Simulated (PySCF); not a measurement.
Single-point calculation of CH2InNO

CH2InNO, SMILES O=C=[N][InH2], computed with MP2/DZVP, RHF (PySCF 2.14.0).

The geometry comes from this level: GFN2-xTB.

Figures and captions count atoms from 1; PySCF's output counts them from 0.

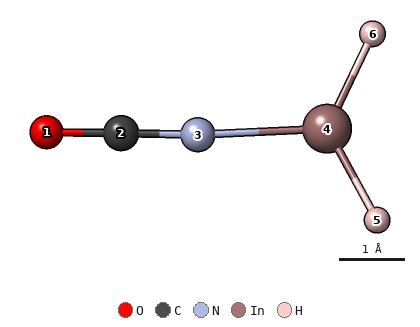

Figure 1. The structure as given in the input (ball-and-stick view, seen at a tilt; atoms are numbered from 1 in the order of the input). Sticks mark near contacts.

Summary

```csv
quantity,value
outcome,converged
total energy,−5908.269818 hartree
SCF energy,−5907.768171 hartree
correlation energy,−0.501647 hartree
basis functions,82
HOMO of the SCF reference,−11.16 eV
LUMO of the SCF reference,0.28 eV
hardware,"1 thread of Arm Neoverse V1, 24 GiB of memory available, shared host"
wall time,2.4 s
peak memory,0.18 GiB
```

Notes

Also noted for this run: no relativistic term for heavy atoms.

The input (job.py)
```python
from pyscf import gto, scf, mp

mol = gto.M(
    atom='geometry.xyz',
    basis='dzvp',
    max_memory=1860,
    verbose=4,
)

mf = scf.RHF(mol)
mf.kernel()

pt = mp.MP2(mf, frozen=21).run()
energy = pt.e_tot
print('E = %.10f Eh' % energy)
mf.analyze()
```

File geometry.xyz
```
6
CH2InNO
O      1.525010    -2.307950     1.180770
C      0.947870    -1.424500     0.702340
N      0.363390    -0.516350     0.200130
In    -0.685550     1.039000    -0.514400
H     -0.550520     1.295540    -2.184770
H     -1.600210     1.914250     0.615920
```

Run as:
```bash
OMP_NUM_THREADS=1 python job.py
```

What the program printed
```
PySCF version 2.14.0

[INPUT] num. atoms = 6
[INPUT] num. electrons = 72
[INPUT] charge = 0
[INPUT] spin (= nelec alpha-beta = 2S) = 0
[INPUT] symmetry False subgroup None
[INPUT] Mole.unit = angstrom
[INPUT] Symbol           X                Y                Z      unit          X                Y                Z       unit  Magmom
[INPUT]  1 O      1.525010000000  -2.307950000000   1.180770000000 AA    2.881851237223  -4.361393409190   2.231331916103 Bohr   0.0
[INPUT]  2 C      0.947870000000  -1.424500000000   0.702340000000 AA    1.791214701691  -2.691914864443   1.327230246327 Bohr   0.0
[INPUT]  3 N      0.363390000000  -0.516350000000   0.200130000000 AA    0.686707576406  -0.975760084419   0.378190889309 Bohr   0.0
[INPUT]  4 In    -0.685550000000   1.039000000000  -0.514400000000 AA   -1.295501744696   1.963425443423  -0.972075118476 Bohr   0.0
[INPUT]  5 H     -0.550520000000   1.295540000000  -2.184770000000 AA   -1.040332026096   2.448215783419  -4.128616945166 Bohr   0.0
[INPUT]  6 H     -1.600210000000   1.914250000000   0.615920000000 AA   -3.023958641790   3.617408233949   1.163920114642 Bohr   0.0

nuclear repulsion = 276.12170357676
number of shells = 36
number of NR pGTOs = 202
number of NR cGTOs = 82
basis = dzvp
ecp = {}

******** <class 'pyscf.scf.hf.RHF'> ********
method = RHF
initial guess = minao
damping factor = 0
level_shift factor = 0
DIIS = <class 'pyscf.scf.diis.CDIIS'>
diis_start_cycle = 1
diis_space = 8
diis_damp = 0
SCF conv_tol = 1e-09
SCF conv_tol_grad = None
SCF max_cycles = 50
direct_scf = True
direct_scf_tol = 1e-13
Set gradient conv threshold to 3.16228e-05
Initial guess from minao.
init E= -5899.65903492805
  HOMO = -0.308682147405009  LUMO = -0.0138700862241898  gap/eV = 8.02224
cycle= 1 E= -5907.68061538765  delta_E= -8.02  |g|= 0.602  |ddm|= 2.93
  HOMO = -0.399631463408676  LUMO = -0.00290042476781149  gap/eV = 10.79560
cycle= 2 E= -5907.73824166025  delta_E= -0.0576  |g|= 0.392  |ddm|= 0.788
  HOMO = -0.411860510372046  LUMO = 0.00528664259788991  gap/eV = 11.35115
cycle= 3 E= -5907.76699705831  delta_E= -0.0288  |g|= 0.0583  |ddm|= 0.283
  HOMO = -0.410186681071184  LUMO = 0.00935093071919368  gap/eV = 11.41620
cycle= 4 E= -5907.76800407838  delta_E= -0.00101  |g|= 0.0254  |ddm|= 0.0973
  HOMO = -0.409063210519726  LUMO = 0.0106819981368704  gap/eV = 11.42185
cycle= 5 E= -5907.76816167462  delta_E= -0.000158  |g|= 0.00541  |ddm|= 0.0277
  HOMO = -0.410080841119757  LUMO = 0.0102851920154805  gap/eV = 11.43874
cycle= 6 E= -5907.7681703575  delta_E= -8.68e-06  |g|= 0.00106  |ddm|= 0.00689
  HOMO = -0.409922390658723  LUMO = 0.0102437739839929  gap/eV = 11.43330
cycle= 7 E= -5907.76817097493  delta_E= -6.17e-07  |g|= 0.000379  |ddm|= 0.00186
  HOMO = -0.409970454688272  LUMO = 0.0102666780091534  gap/eV = 11.43523
cycle= 8 E= -5907.76817106569  delta_E= -9.08e-08  |g|= 0.000155  |ddm|= 0.000635
  HOMO = -0.409965877848903  LUMO = 0.0102691836804065  gap/eV = 11.43518
cycle= 9 E= -5907.76817109459  delta_E= -2.89e-08  |g|= 5.57e-05  |ddm|= 0.000431
  HOMO = -0.409965651924435  LUMO = 0.0102718460507916  gap/eV = 11.43524
cycle= 10 E= -5907.76817109916  delta_E= -4.56e-09  |g|= 1.59e-05  |ddm|= 0.000207
  HOMO = -0.409966774305585  LUMO = 0.010270549774448  gap/eV = 11.43524
cycle= 11 E= -5907.7681710994  delta_E= -2.45e-10  |g|= 2.46e-06  |ddm|= 5.08e-05
  HOMO = -0.409966572961554  LUMO = 0.0102707581530614  gap/eV = 11.43524
```

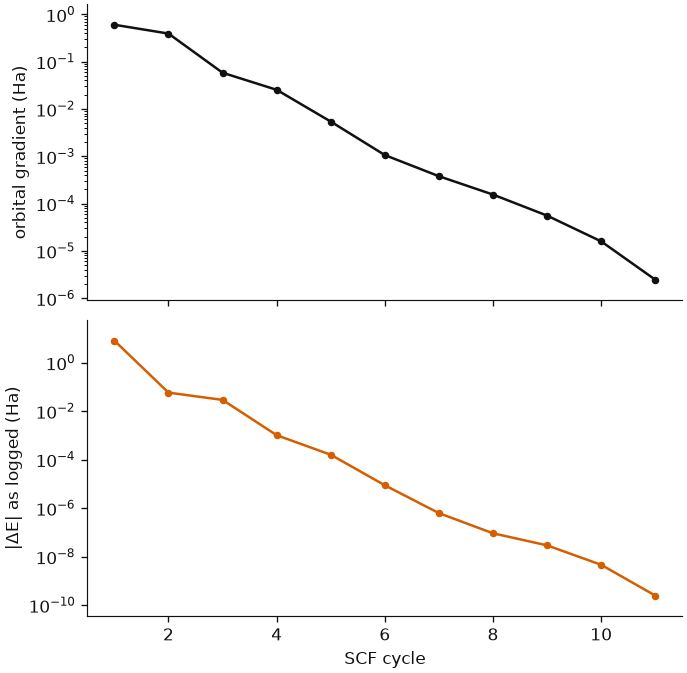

Figure 2. Convergence of the self-consistent field: orbital gradient and size of the energy change against the SCF cycle. The residual falls at every step.

```
Extra cycle  E= -5907.76817109939  delta_E= 1.27e-11  |g|= 1.33e-06  |ddm|= 4.87e-06
converged SCF energy = -5907.76817109939

******** <class 'pyscf.mp.mp2.RMP2'> ********
nocc = 15, nmo = 61
frozen orbitals 21
E(RMP2) = -5908.26981804871  E_corr = -0.501646949318581
E(SCS-RMP2) = -5908.2514028394  E_corr = -0.483231740013166
E_corr(same-spin) = -0.137012999041305
E_corr(oppo-spin) = -0.364633950277275
E = -5908.2698180487 Eh
**** SCF Summaries ****
Total Energy =                       -5907.768171099389292
Nuclear Repulsion Energy =             276.121703576759899
One-electron Energy =                -8696.345394965588639
Two-electron Energy =                 2512.455520289439846
Two-electron Coulomb Energy =         2686.742678205890570
DFT Exchange-Correlation Energy =     -174.287157916450724
HOMO-LUMO gap [eV] =                    11.435240236974359
**** MO energy ****
MO #1   energy= -997.869798069908  occ= 2
MO #2   energy= -149.446895454584  occ= 2
MO #3   energy= -139.290015516483  occ= 2
MO #4   energy= -139.288450234627  occ= 2
MO #5   energy= -139.288196601976  occ= 2
MO #6   energy= -29.686539835559   occ= 2
MO #7   energy= -25.4580373209413  occ= 2
MO #8   energy= -25.4523593871083  occ= 2
MO #9   energy= -25.4516654153967  occ= 2
MO #10  energy= -20.5715301855978  occ= 2
MO #11  energy= -17.6802706586142  occ= 2
MO #12  energy= -17.679227429448   occ= 2
MO #13  energy= -17.6780989805877  occ= 2
MO #14  energy= -17.6740978640376  occ= 2
MO #15  energy= -17.6740565471301  occ= 2
MO #16  energy= -15.5517046521417  occ= 2
MO #17  energy= -11.3865902305512  occ= 2
MO #18  energy= -5.04652767868517  occ= 2
MO #19  energy= -3.58515545929197  occ= 2
MO #20  energy= -3.57886928615498  occ= 2
MO #21  energy= -3.57854528975212  occ= 2
MO #22  energy= -1.44838085570777  occ= 2
MO #23  energy= -1.2258480376067   occ= 2
MO #24  energy= -1.1367466098453   occ= 2
MO #25  energy= -1.13107797961685  occ= 2
MO #26  energy= -1.12933397274707  occ= 2
MO #27  energy= -1.12869303545904  occ= 2
MO #28  energy= -1.12838055491712  occ= 2
MO #29  energy= -0.725991559763768 occ= 2
MO #30  energy= -0.677508653537668 occ= 2
MO #31  energy= -0.628835349063584 occ= 2
MO #32  energy= -0.62678044868016  occ= 2
MO #33  energy= -0.515500383820958 occ= 2
MO #34  energy= -0.459479641199205 occ= 2
MO #35  energy= -0.428017747064244 occ= 2
MO #36  energy= -0.409966572961554 occ= 2
MO #37  energy= 0.0102707581530614 occ= 0
MO #38  energy= 0.0742307442669632 occ= 0
MO #39  energy= 0.110409248176464  occ= 0
MO #40  energy= 0.127463042534989  occ= 0
MO #41  energy= 0.16563411228591   occ= 0
MO #42  energy= 0.222823134566061  occ= 0
MO #43  energy= 0.228784041467578  occ= 0
MO #44  energy= 0.254144247680563  occ= 0
MO #45  energy= 0.269688152797636  occ= 0
MO #46  energy= 0.296477418424081  occ= 0
MO #47  energy= 0.320130594383275  occ= 0
MO #48  energy= 0.33332140081956   occ= 0
MO #49  energy= 0.343263871090208  occ= 0
MO #50  energy= 0.398531409280831  occ= 0
MO #51  energy= 0.458874983211124  occ= 0
MO #52  energy= 0.477869316092053  occ= 0
MO #53  energy= 0.505041099927811  occ= 0
MO #54  energy= 0.529840476593164  occ= 0
MO #55  energy= 0.61513125253725   occ= 0
MO #56  energy= 0.744597245122611  occ= 0
MO #57  energy= 0.829408487471916  occ= 0
MO #58  energy= 0.838451175380458  occ= 0
MO #59  energy= 0.838684250543415  occ= 0
MO #60  energy= 1.02532272938463   occ= 0
MO #61  energy= 1.03121515754258   occ= 0
MO #62  energy= 1.11654073343935   occ= 0
MO #63  energy= 1.13451139288785   occ= 0
MO #64  energy= 1.30532369223807   occ= 0
MO #65  energy= 1.35425868264058   occ= 0
MO #66  energy= 1.35783830465118   occ= 0
MO #67  energy= 1.38428202337785   occ= 0
MO #68  energy= 1.57708012978205   occ= 0
MO #69  energy= 1.58289819071802   occ= 0
MO #70  energy= 1.61363347805249   occ= 0
MO #71  energy= 1.87196975538378   occ= 0
MO #72  energy= 1.87970269435925   occ= 0
MO #73  energy= 1.90747603054308   occ= 0
MO #74  energy= 2.2403710352555    occ= 0
MO #75  energy= 2.24172117285487   occ= 0
MO #76  energy= 2.31393539481435   occ= 0
MO #77  energy= 2.31715958881347   occ= 0
MO #78  energy= 2.67549490122112   occ= 0
MO #79  energy= 3.01294740454996   occ= 0
MO #80  energy= 3.05144882237622   occ= 0
MO #81  energy= 3.05388065186107   occ= 0
MO #82  energy= 3.30413271136364   occ= 0
 ** Mulliken pop on meta-lowdin orthogonal AOs  **
 ** Mulliken pop  **
pop of  0 O 1s            1.99999
pop of  0 O 2s            1.64611
pop of  0 O 3s            0.01013
pop of  0 O 2px           1.60272
pop of  0 O 2py           1.55297
pop of  0 O 2pz           1.62787
pop of  0 O 3px           0.00439
pop of  0 O 3py           0.00371
pop of  0 O 3pz           0.00473
pop of  0 O 3dxy          0.00640
pop of  0 O 3dyz          0.00531
pop of  0 O 3dz^2         0.00281
pop of  0 O 3dxz          0.00276
pop of  0 O 3dx2-y2       0.00460
pop of  1 C 1s            1.99995
pop of  1 C 2s            0.79256
pop of  1 C 3s            0.02010
pop of  1 C 2px           0.82191
pop of  1 C 2py           0.87901
pop of  1 C 2pz           0.81909
pop of  1 C 3px           0.00857
pop of  1 C 3py           0.01317
pop of  1 C 3pz           0.00796
pop of  1 C 3dxy          0.00556
pop of  1 C 3dyz          0.00628
pop of  1 C 3dz^2         0.00613
pop of  1 C 3dxz          0.00391
pop of  1 C 3dx2-y2       0.00970
pop of  2 N 1s            1.99998
pop of  2 N 2s            1.32925
pop of  2 N 3s            0.00951
pop of  2 N 2px           1.42456
pop of  2 N 2py           1.36447
pop of  2 N 2pz           1.44398
pop of  2 N 3px           0.01251
pop of  2 N 3py           0.00905
pop of  2 N 3pz           0.01336
pop of  2 N 3dxy          0.00284
pop of  2 N 3dyz          0.00237
pop of  2 N 3dz^2         0.00120
pop of  2 N 3dxz          0.00112
pop of  2 N 3dx2-y2       0.00136
pop of  3 In 1s           2.00000
pop of  3 In 2s           1.99997
pop of  3 In 3s           1.99986
pop of  3 In 4s           1.99908
pop of  3 In 5s           0.92072
pop of  3 In 6s           0.00272
pop of  3 In 2px          2.00000
pop of  3 In 2py          2.00000
pop of  3 In 2pz          2.00000
pop of  3 In 3px          1.99997
pop of  3 In 3py          1.99997
pop of  3 In 3pz          1.99998
pop of  3 In 4px          1.99987
pop of  3 In 4py          1.99990
pop of  3 In 4pz          1.99995
pop of  3 In 5px          0.25371
pop of  3 In 5py          0.31878
pop of  3 In 5pz          0.71030
pop of  3 In 6px          0.00444
pop of  3 In 6py          0.00577
pop of  3 In 6pz          0.01433
pop of  3 In 3dxy         2.00000
pop of  3 In 3dyz         2.00000
pop of  3 In 3dz^2        2.00000
pop of  3 In 3dxz         2.00000
pop of  3 In 3dx2-y2      2.00000
pop of  3 In 4dxy         1.99840
pop of  3 In 4dyz         1.99916
pop of  3 In 4dz^2        1.99877
pop of  3 In 4dxz         1.99930
pop of  3 In 4dx2-y2      1.99944
pop of  3 In 5dxy         0.00333
pop of  3 In 5dyz         0.00567
pop of  3 In 5dz^2        0.00620
pop of  3 In 5dxz         0.00368
pop of  3 In 5dx2-y2      0.00303
pop of  4 H 1s            1.13462
pop of  4 H 2s            0.00048
pop of  5 H 1s            1.13418
pop of  5 H 2s            0.00051
 ** Mulliken atomic charges  **
charge of    0O =     -0.47447
charge of    1C =      0.60611
charge of    2N =     -0.61556
charge of    3In =      0.75371
charge of    4H =     -0.13510
charge of    5H =     -0.13469
Dipole moment(X, Y, Z, Debye): -2.00383,  3.03112, -1.42394
```

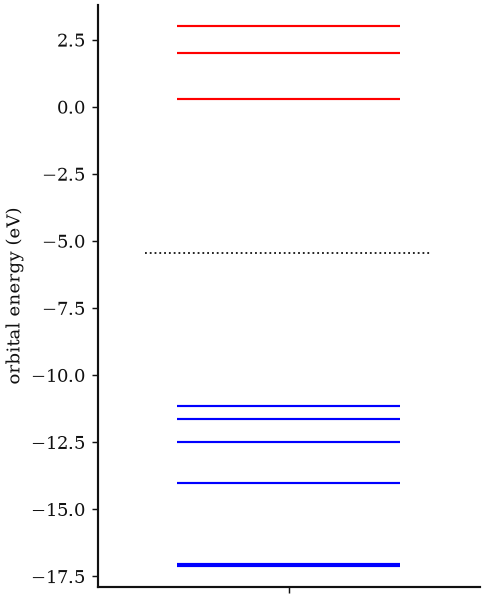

Figure 3. Orbital energies near the frontier (SCF reference); the dotted line parts filled from empty levels, and levels within 0.02 eV of each other stand side by side. Highest filled −11.16 eV, lowest empty 0.28 eV, 11.44 eV apart.
